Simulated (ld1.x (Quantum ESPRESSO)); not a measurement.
**Tc: a PAW potential and its near relatives**

One potential is built and tested. Then a few of its settings are changed, to learn what that costs or gains.

The numbers are computed with ld1.x (Quantum ESPRESSO) 7.5 (LDA (PZ), scalar-relativistic, spin-unpolarised reference atom).

1 further run of the same task is left out (it didn't finish).

## 1. The atom and the settings

The settings as typed:

| Item | Value |
| --- | --- |
| element | technetium (Tc, Z = 43) |
| type | PAW |
| frozen core | [Ar] 3d10 |
| valence charge | 15 |
| reference configuration | 4s2 4p6 4d5 5s1.5 5p0 (charge +0.5) |
| partial waves | 4s (bound): rcut 1.35, rcutus 1.65 bohr; 5s (bound): rcut 1.35, rcutus 1.65 bohr; 4p (bound): rcut 1.55, rcutus 1.70 bohr; 5p (bound, empty): rcut 1.55, rcutus 1.70 bohr; 4d (bound): rcut 1.50, rcutus 1.65 bohr; 4d channel at 2.75 Ry: rcut 1.50, rcutus 1.65 bohr |
| local potential | all-electron potential smoothed inside 1.25 bohr (lloc = -1) |
| core correction | a·sin(br)/r model core inside 1.70 bohr |
| augmentation charge | BESSEL, radius 1.10 bohr |

The nodes and maxima of the atom's own shells, from an earlier all-electron run, set the scale for the radii.

All-electron outer shells of the reference configuration (LDA (PZ), scalar-relativistic, ld1.x):

| shell | level (eV) | outermost node (bohr) | outermost maximum (bohr) |
| --- | --- | --- | --- |
| 3p | -419.25 | 0.16 | 0.36 |
| 3d | -253.84 | – | 0.31 |
| 4s | -77.06 | 0.50 | 0.95 |
| 4p | -49.07 | 0.51 | 1.03 |
| 4d | -10.42 | 0.50 | 1.27 |
| 5s | -8.40 | 1.28 | 2.65 |
| 5p | -4.19 | 1.45 | 3.41 |

## 2. The first potential

Input file Tc.in:

```
 &input
   title='Tc', zed=43., rel=1, dft='PZ', iswitch=3,
   config='[Kr] 4d5 5s1.5 5p0',
   nld=3, rlderiv=1.85, eminld=-8.0, emaxld=5.0, deld=0.04
 /
 &inputp
   pseudotype=3, lpaw=.true., tm=.true., lloc=-1, rcloc=1.25,
   nlcc=.true., rcore=1.70,
   which_augfun='BESSEL', rmatch_augfun=1.10,
   file_pseudopw='Tc.UPF', file_wfcaegen='ae.wfc', file_wfcncgen='nc.wfc', file_beta='beta', file_chi='chi', file_wfcusgen='us.wfc'
 /
6
4S  1  0   2.00   0.00  1.35  1.65  0.0
5S  2  0   1.50   0.00  1.35  1.65  0.0
4P  2  1   6.00   0.00  1.55  1.70  0.0
5P  3  1   0.00   0.00  1.55  1.70  0.0
4D  3  2   5.00   0.00  1.50  1.65  0.0
4D  3  2   0.00   2.75  1.50  1.65  0.0
 &test
   configts(1)='4s2 4p6 4d5 5s1.5 5p0'
 /
```

Launch:

```bash
$ ld1.x < Tc.in > Tc.out
```

Output in Tc.out (without the banner and most projector matrices):

```text
     Program LD1 v.7.5
     --------------------------- All-electron run ----------------------------

     Tc
     scalar relativistic calculation

     atomic number is 43.00
     dft =PZ   lsd =0 sic =0 latt =0  beta=0.20 tr2=1.0E-14
     Exchange-correlation= PZ
                           (   1   1   0   0   0   0   0)
     mesh =1231 r(mesh) = 100.86670 a.u. xmin = -7.00 dx = 0.01250
     1 Ry =  13.60569312 eV, c = 137.03599908

     n l     nl                  e(Ry)          e(Ha)          e(eV)
     1 0     1S 1( 2.00)     -1532.0149      -766.0074    -20844.1242
     2 0     2S 1( 2.00)      -218.8594      -109.4297     -2977.7342
     2 1     2P 1( 6.00)      -196.0485       -98.0243     -2667.3758
     3 0     3S 1( 2.00)       -38.3018       -19.1509      -521.1231
     3 1     3P 1( 6.00)       -30.8143       -15.4071      -419.2496
     4 0     4S 1( 2.00)        -5.6635        -2.8317       -77.0554
     4 1     4P 1( 6.00)        -3.6066        -1.8033       -49.0701
     3 2     3D 1(10.00)       -18.6567        -9.3284      -253.8379
     4 2     4D 1( 5.00)        -0.7660        -0.3830       -10.4223
     5 0     5S 1( 1.50)        -0.6175        -0.3087        -8.4012
     5 1     5P 1( 0.00)        -0.3079        -0.1539        -4.1891

     final scf error:  8.8E-15 reached in  29 iterations

     Etot =   -8562.264244 Ry,   -4281.132122 Ha, -116495.539741 eV

     Ekin =    8838.736717 Ry,    4419.368359 Ha,  120257.139369 eV
     Encl =  -20632.586786 Ry,  -10316.293393 Ha, -280720.644142 eV
     Eh   =    3479.042509 Ry,    1739.521255 Ha,   47334.784745 eV
     Exc  =    -247.456685 Ry,    -123.728342 Ha,   -3366.819714 eV

     normalization and overlap integrals

     s(1S/1S) =  1.000000  <r> =   0.0343  <r2> =    0.0016  r(max) =   0.0224
     s(2S/2S) =  1.000000  <r> =   0.1498  <r2> =    0.0264  r(max) =   0.1257
     s(2P/2P) =  1.000000  <r> =   0.1304  <r2> =    0.0208  r(max) =   0.1004
     s(3S/3S) =  1.000000  <r> =   0.4162  <r2> =    0.1984  r(max) =   0.3730
     s(3P/3P) =  1.000000  <r> =   0.4169  <r2> =    0.2023  r(max) =   0.3638
     s(4S/4S) =  1.000000  <r> =   1.0565  <r2> =    1.2661  r(max) =   0.9525
     s(4P/4P) =  1.000000  <r> =   1.1717  <r2> =    1.5753  r(max) =   1.0266
     s(3D/3D) =  1.000000  <r> =   0.3993  <r2> =    0.1914  r(max) =   0.3092
     s(4D/4D) =  1.000000  <r> =   1.7015  <r2> =    3.5362  r(max) =   1.2697
     s(5S/5S) =  1.000000  <r> =   3.1258  <r2> =   11.1147  r(max) =   2.6546
     s(5P/5P) =  1.000000  <r> =   4.0848  <r2> =   19.1597  r(max) =   3.4086

     ------------------------ End of All-electron run ------------------------

     --------------------- Generating PAW atomic setup --------------------

      Generating local potential from pseudized AE potential:
      Matching radius rcloc =   1.2500

      Local pseudo, rcloc= 1.238 Estimated cut-off energy=    16.10 Ry

      Computing core charge for nlcc:

       r > 1.71 : true rho core
       r < 1.71 : rho core = a sin(br)/r    a=   0.00  b=   1.71

      Integrated core pseudo-charge :   0.01
      Wfc-us  4S rcutus= 1.630  Estimated cut-off energy=    20.42 Ry
      Wfc-us  5S rcutus= 1.630  Estimated cut-off energy=    40.83 Ry
      Wfc-us  4P rcutus= 1.714  Estimated cut-off energy=    28.58 Ry
      Wfc-us  5P rcutus= 1.714  Estimated cut-off energy=    51.48 Ry
      Wfc-us  4D rcutus= 1.630  Estimated cut-off energy=    42.79 Ry
      Wfc-us  4D rcutus= 1.630  Estimated cut-off energy=    66.28 Ry

     Required augmentation: BESSEL   radius:    1.100000
     Suggested rho cutoff for augmentation:  81.08 Ry

     Estimated PAW energy = -386.443776 Ryd

     The PAW screened D coefficients
    16.11495     7.06955     0.00000     0.00000     0.00000     0.00000
     7.06955     3.01737     0.00000     0.00000     0.00000     0.00000
     0.00000     0.00000     2.52220     1.44228     0.00000     0.00000
     0.00000     0.00000     1.44228     0.55919     0.00000     0.00000
     0.00000     0.00000     0.00000     0.00000     0.31871     0.42282
     0.00000     0.00000     0.00000     0.00000     0.42282     0.43183

     The PAW descreened D coefficients (US)
     1.70849     0.13800     0.00000     0.00000     0.00000     0.00000
     0.13800    -0.24920     0.00000     0.00000     0.00000     0.00000
     0.00000     0.00000     2.38154    -0.49678     0.00000     0.00000
     0.00000     0.00000    -0.49678    -0.63382     0.00000     0.00000
     0.00000     0.00000     0.00000     0.00000     1.06800     0.83380
     0.00000     0.00000     0.00000     0.00000     0.83380     0.50317

     ------------------- End of pseudopotential generation -------------------

     [... the all-electron block is printed once more ...]


     Computing logarithmic derivative in   1.85906
     Computing logarithmic derivative in   1.85906
     Computing the partial wave expansion
     R is outside the sphere for l=    0 j= 0.00
     R is outside the sphere for l=    0 j= 0.00
     R is outside the sphere for l=    1 j= 0.00
     R is outside the sphere for l=    1 j= 0.00
     R is outside the sphere for l=    2 j= 0.00
     R is outside the sphere for l=    2 j= 0.00

     ---------------------- Testing the pseudopotential ----------------------

     Tc
     scalar relativistic calculation

     atomic number is 43.00   valence charge is 15.00
     dft = SLA  PZ   NOGX NOGC   lsd =0 sic =0 latt =0  beta=0.20 tr2=1.0E-14
     mesh =1231 r(mesh) = 100.86670 xmin = -7.00 dx = 0.01250

     n l     nl             e AE (Ry)        e PS (Ry)    De AE-PS (Ry)
     1 0     4S   1( 2.00)       -5.66346       -5.66339       -0.00007
     2 1     4P   1( 6.00)       -3.60659       -3.60653       -0.00006
     3 2     4D   1( 5.00)       -0.76603       -0.76600       -0.00003
     2 0     5S   1( 1.50)       -0.61748       -0.61747       -0.00001
     3 1     5P   1( 0.00)       -0.30789       -0.30788       -0.00002

     eps = 8.1E-15  iter = 11

     Etot =   -8562.264244 Ry,   -4281.132122 Ha, -116495.539741 eV
     Etotps =  -386.443775 Ry,    -193.221887 Ha,   -5257.835408 eV

     Ekin =     226.616359 Ry,     113.308180 Ha,    3083.272642 eV
     Encl =    -494.499782 Ry,    -247.249891 Ha,   -6728.012285 eV
     Ehrt =     128.896331 Ry,      64.448165 Ha,    1753.723923 eV
     Ecxc =    -247.456683 Ry,    -123.728341 Ha,   -3366.819687 eV
     (Ecc =      -0.000698 Ry,      -0.000349 Ha,      -0.009503 eV)

     ---------------------- End of pseudopotential test ----------------------
```

Wall time 1.4 s (1 thread, shared host). This counts the later configuration tests of the new file too.

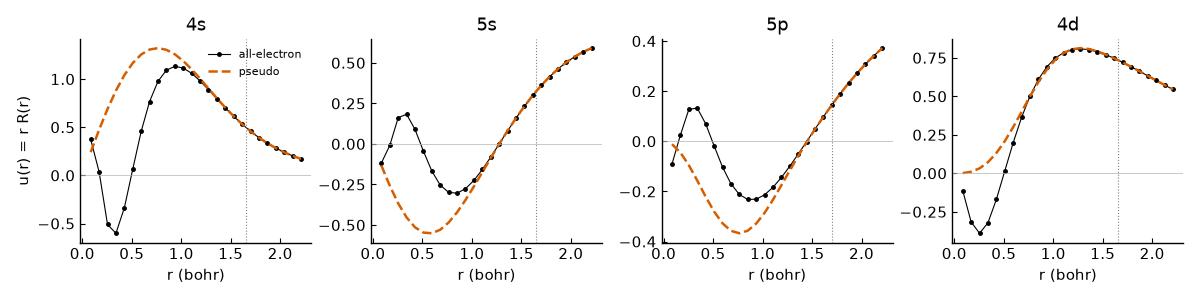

Bound waves of the atom and their pseudo partners (4s, 5s, 5p, 4d), with the matching radii dotted. The curves join 26 sampled radii, too few to resolve the innermost nodes.

## 3. Configuration tests

Input file Tc.test.in:

```
 &input
   title='Tc', zed=43., rel=1, dft='PZ', iswitch=2,
   config='[Kr] 4d5 5s1.5 5p0'
 /
 &test
   file_pseudo='Tc.UPF', nconf=10,
   configts(1)='4s2 4p6 4d5 5s1.5 5p0',
   configts(2)='4s2 4p6 4d5 5s2 5p0',
   configts(3)='4s2 4p6 4d5 5s1 5p0',
   configts(4)='4s2 4p6 4d5 5s0 5p0',
   configts(5)='4s1 4p6 4d5 5s2 5p0',
   configts(6)='4s2 4p6 4d4 5s2 5p1',
   configts(7)='4s2 4p6 4d6 5s0 5p0',
   configts(8)='4s2 4p6 4d5.5 5s1.5 5p0',
   configts(9)='4s2 4p6 4d5 5s1.5 5p0', lsdts(9)=1,
   configts(10)='4s2 4p6 4d5 5s2 5p0', lsdts(10)=1
 /
```

Launch:

```bash
$ ld1.x < Tc.test.in > Tc.test.out
```

Tc.test.out, the pseudopotential blocks:

```text
     ---------------------- Testing the pseudopotential ----------------------

     Tc
     scalar relativistic calculation

     atomic number is 43.00   valence charge is 15.00
     dft =SLA  PZ   NOGX NOGC   lsd =0 sic =0 latt =0  beta=0.20 tr2=1.0E-14
     mesh =1231 r(mesh) = 100.86670 xmin = -7.00 dx = 0.01250

     n l     nl             e AE (Ry)        e PS (Ry)    De AE-PS (Ry)
     1 0     4S   1( 2.00)       -5.66346       -5.66339       -0.00007
     2 1     4P   1( 6.00)       -3.60659       -3.60653       -0.00006
     3 2     4D   1( 5.00)       -0.76603       -0.76600       -0.00003
     2 0     5S   1( 1.50)       -0.61748       -0.61747       -0.00001
     3 1     5P   1( 0.00)       -0.30789       -0.30788       -0.00002

     eps = 8.1E-15  iter = 11

     Etot =   -8562.264244 Ry,   -4281.132122 Ha, -116495.539741 eV
     Etotps =  -386.443775 Ry,    -193.221887 Ha,   -5257.835408 eV

     Ekin =     226.616359 Ry,     113.308180 Ha,    3083.272642 eV
     Encl =    -494.499782 Ry,    -247.249891 Ha,   -6728.012285 eV
     Ehrt =     128.896331 Ry,      64.448165 Ha,    1753.723923 eV
     Ecxc =    -247.456683 Ry,    -123.728341 Ha,   -3366.819687 eV
     (Ecc =      -0.000698 Ry,      -0.000349 Ha,      -0.009503 eV)

     ---------------------- End of pseudopotential test ----------------------

     ---------------------- Testing the pseudopotential ----------------------

     Tc
     [...]
     n l     nl             e AE (Ry)        e PS (Ry)    De AE-PS (Ry)
     1 0     4S   1( 2.00)       -5.39392       -5.39382       -0.00010
     2 1     4P   1( 6.00)       -3.33665       -3.33657       -0.00009
     3 2     4D   1( 5.00)       -0.50064       -0.50061       -0.00004
     2 0     5S   1( 2.00)       -0.38707       -0.38705       -0.00001
     3 1     5P   1( 0.00)       -0.11212       -0.11211       -0.00001

     eps = 8.5E-15  iter = 11

     Etot =   -8562.514675 Ry,   -4281.257337 Ha, -116498.947025 eV
     Etotps =  -386.694240 Ry,    -193.347120 Ha,   -5261.243159 eV
     dEtot_ae =      -0.250431 Ry
     dEtot_ps =      -0.250465 Ry,   Delta E=       0.000034 Ry

     [...]
     ---------------------- End of pseudopotential test ----------------------

     ---------------------- Testing the pseudopotential ----------------------

     Tc
     [...]
     n l     nl             e AE (Ry)        e PS (Ry)    De AE-PS (Ry)
     1 0     4S   1( 2.00)       -5.95526       -5.95523       -0.00003
     2 1     4P   1( 6.00)       -3.89856       -3.89853       -0.00003
     3 2     4D   1( 5.00)       -1.05152       -1.05150       -0.00001
     2 0     5S   1( 1.00)       -0.86189       -0.86188       -0.00001
     3 1     5P   1( 0.00)       -0.52081       -0.52079       -0.00002

     eps = 3.0E-15  iter = 12

     Etot =   -8561.894968 Ry,   -4280.947484 Ha, -116490.515486 eV
     Etotps =  -386.074449 Ry,    -193.037224 Ha,   -5252.810472 eV
     dEtot_ae =       0.369276 Ry
     dEtot_ps =       0.369326 Ry,   Delta E=      -0.000050 Ry

     [...]
     ---------------------- End of pseudopotential test ----------------------
```

7 tests gave no usable energy difference (4s2 4p6 4d5 5s0 5p0; 4s1 4p6 4d5 5s2 5p0; 4s2 4p6 4d4 5s2 5p1; 4s2 4p6 4d6 5s0 5p0; others); the test run stopped with "negative rho".

Energies count from the reference configuration 4s2 4p6 4d5 5s1.5 5p0; the error is all-electron less pseudo.

```csv
valence configuration,charge,ΔE all-electron (eV),error AE − PS (meV)
4s2 4p6 4d5 5s2 5p0,0,-3.407,+0.5
4s2 4p6 4d5 5s1 5p0,+1,5.024,-0.7
```

## 4. Does it scatter like the atom?

Taken from the files of the generation run. The phase is arctan(r·u′/u) with u = r·R, unwrapped, with energies in Ry. A pole is an energy at which the radial function vanishes at the test radius. The pseudo phase is shifted by a multiple of π to meet the all-electron one at the reference energy. Levels narrower than the energy grid can be missing from the poles. Left out: s, where the overlap operator is not positive , so their phases aren't trusted. The last column is the largest difference on the grid between −1 and +1 Ry.

```tsv
channel	radius (bohr)	reference (Ry)	poles AE	poles PS	window around the reference with phases within 0.05 rad (Ry)	largest difference near zero (rad)
p	1.86	-0.31	-2.77	-2.77	the whole range	0.000
d	1.86	-0.77	1.08	1.08	the whole range	0.000
```

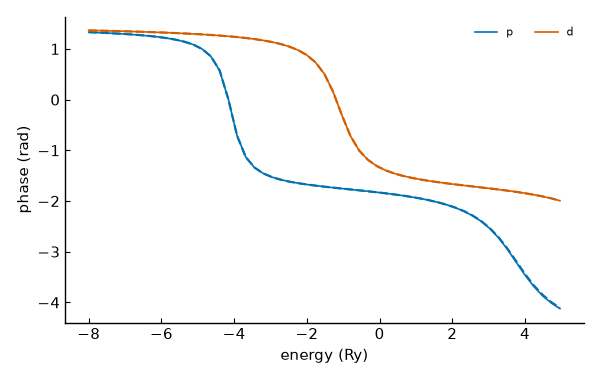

All-electron (solid) and pseudo (dashed) phases against energy.

## 5. Cutoff and ghost test in a Bessel basis

A separate test, outside the generator: the pseudo-atom's Hamiltonian at the reference potential is diagonalised in spherical Bessel functions j_l(qr) that vanish at 20 bohr, with q² up to the cutoff.

No cutoffs are read. The overlap operator is not positive in s (lowest eigenvalue -0.252), so the test is not defined there. The ghost test is not conclusive.

[end of part 1 of 3]
